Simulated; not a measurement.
BH₃SeO₂ and related structures: several calculations on one system

## 1. Relaxation

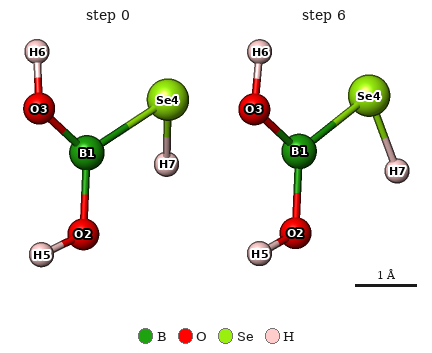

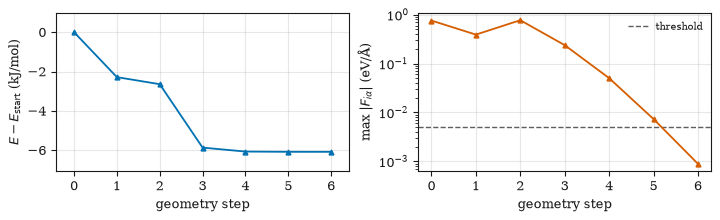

First and last geometry of a relaxation of BH3SeO2, with the history of the run. A ball-and-stick model, seen from a free direction.

It is one of the separated products of a reaction.

The calculation used an electronic-structure code, RKS PBE0-D4/def2-TZVP. Settings: force threshold 0.005 eV/Å; at most 200 steps.

Did the run converge, and what did it change?

Answer. It converged. H7 moves most after the best rigid fit: 0.32 Å. Largest moves by element: H 0.32 Å, Se 0.32 Å, B 0.11 Å, O 0.11 Å. Near-neighbour distances that change, for instance: B1–Se4 1.998 → 1.969 Å, B1–O3 1.349 → 1.363 Å, O3–H6 0.966 → 0.958 Å. Among the angles between lasting bonds that change: O2–B1–O3 121.7° → 119.6°. Among other motions, groups turn about B1–Se4 by about 30°. The energy falls by 6.08 kJ/mol in 6 geometry steps. The largest force component goes from 0.76 to 0.00089 eV/Å.

```json
{"step": "0", "E − E(0), kJ/mol": "0.00", "largest force component, eV/Å": "0.7590"}
{"step": "1", "E − E(0), kJ/mol": "-2.29", "largest force component, eV/Å": "0.3919"}
{"step": "2", "E − E(0), kJ/mol": "-2.64", "largest force component, eV/Å": "0.7725"}
{"step": "3", "E − E(0), kJ/mol": "-5.87", "largest force component, eV/Å": "0.2385"}
{"step": "4", "E − E(0), kJ/mol": "-6.07", "largest force component, eV/Å": "0.0505"}
{"step": "5", "E − E(0), kJ/mol": "-6.08", "largest force component, eV/Å": "0.0073"}
{"step": "6", "E − E(0), kJ/mol": "-6.08", "largest force component, eV/Å": "0.0009"}
```

## 2. Relaxation

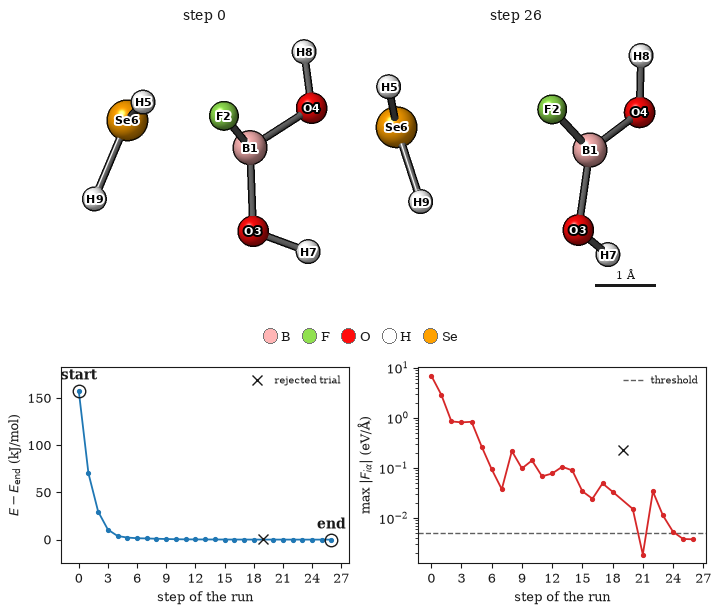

First and last geometry of a relaxation of BH$_{4}$SeO$_{2}$F (started from a transition state, displaced along its imaginary mode), with the history of the run. A ball-and-stick model, seen face on.

Computed with RKS PBE0-D4/def2-TZVP. Settings: force threshold 0.005 eV/Å; at most 200 steps.

> What do the curves and the structures tell?

It converged. H5 moves most after the best rigid fit: 1.16 Å. Largest moves by element: H 1.16 Å, Se 0.73 Å, B 0.52 Å, F 0.33 Å, O 0.29 Å. Some distances before and after: B1–Se6 2.405 → 3.596 Å, F2–Se6 2.737 → 3.611 Å, B1–F2 1.246 → 1.334 Å, B1–O4 1.416 → 1.358 Å. Bond angles that change, for instance: O3–B1–O4 115.7° → 121.5°, F2–B1–O4 118.3° → 120.9°, H5–Se6–H9 93.1° → 91.0°. The energy falls by 157.9 kJ/mol in 25 accepted moves (26 points after the start). Largest force component: 7 eV/Å at the start, 0.0038 eV/Å at the end. The line search rejected the trial step at point 19 of the run, counted from 0. The forces were under the threshold at step 21 (counted from 0), but the run went on from there. The run took 62 s on 8 threads of Oxide Virtual Turin-like, on a shared host.

## 3. Reaction

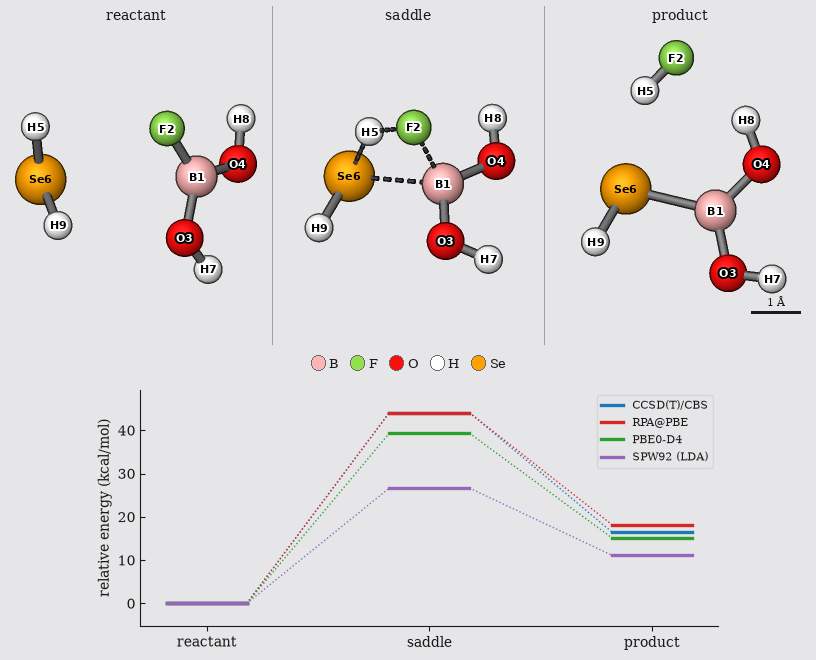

A reaction step of BH4SeO2F, with its energy diagram. A ball-and-stick model, seen at a tilt. Dashed sticks mark bonds that form or break.

Stationary points at PBE0-D4/def2-TZVP, single-point energies with CCSD(T)/CBS, RPA@PBE, PBE0-D4, SPW92 (LDA) (def2-TZVPP where no basis is named). The energies are electronic, without zero-point or thermal terms, and both ends are the minima reached downhill from the saddle, with any fragments still in contact. CCSD(T)/CBS stands for a frozen-core estimate: MP2 correlation extrapolated from def2-TZVPP and def2-QZVPP, CCSD(T) minus MP2 from the smaller set.

### Describe the step and its energetics.

Counted by bonded pieces, the reactant holds BH₂O₂F + H₂Se and the product holds BH₃SeO₂ + HF. From the reactant over the saddle to the product, bonds form: B1–Se6 (3.60 → 2.25 → 2.00 Å), F2–H5 (3.01 → 1.14 → 0.94 Å). Bonds break: B1–F2 (1.33 → 1.64 → 3.29 Å), H5–Se6 (1.47 → 1.77 → 2.31 Å). The saddle has one imaginary mode, 838i cm⁻¹. With CCSD(T)/CBS the barrier is 44.1 kcal/mol from the reactant and 27.6 kcal/mol from the product, and the product lies 16.5 kcal/mol above the reactant.

```
      level  barrier from the reactant (kcal/mol)  barrier from the product (kcal/mol)  the product less the reactant (kcal/mol)
CCSD(T)/CBS                                  44.1                                 27.6                                      16.5
    RPA@PBE                                  44.1                                 25.9                                      18.2
    PBE0-D4                                  39.3                                 24.2                                      15.1
SPW92 (LDA)                                  26.6                                 15.5                                      11.1
```

Against CCSD(T)/CBS, RPA@PBE comes closest on the barrier from the reactant (0.0 kcal/mol) and SPW92 (LDA) misses most (−17.4 kcal/mol).

Limits of the set-up: the start holds two separate molecules, 2.8 Å apart at their closest, whose relative position is a soft coordinate.
